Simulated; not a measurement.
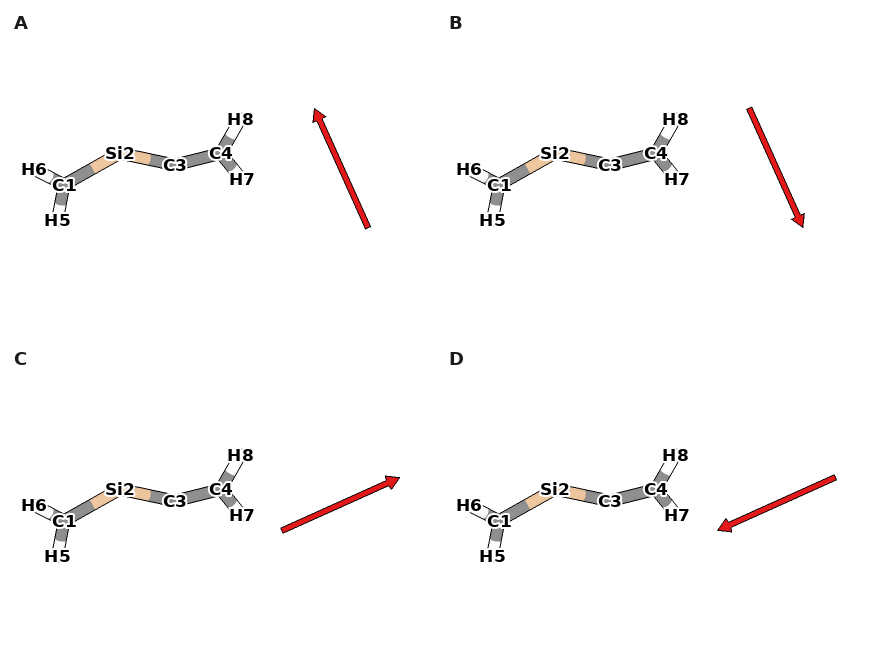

The same molecule four times, each with an arrow. The geometry was computed by an optimisation with PBE-D4/def2-SVP. No frequency run is at hand to confirm it as a minimum. Level of theory: RKS PBE-D4/def2-SVP.

**Which arrow points along the dipole moment, from the negative to the positive end?**

C. The dipole moment is 1.29 D; it points from the side of H6 to the side of H8 (the outermost atoms at the two ends).

The run behind this (8 atoms in its input) took 29 s (wall time) on 2 threads of Arm Neoverse V2. The host was shared with other jobs. The program was a development build.
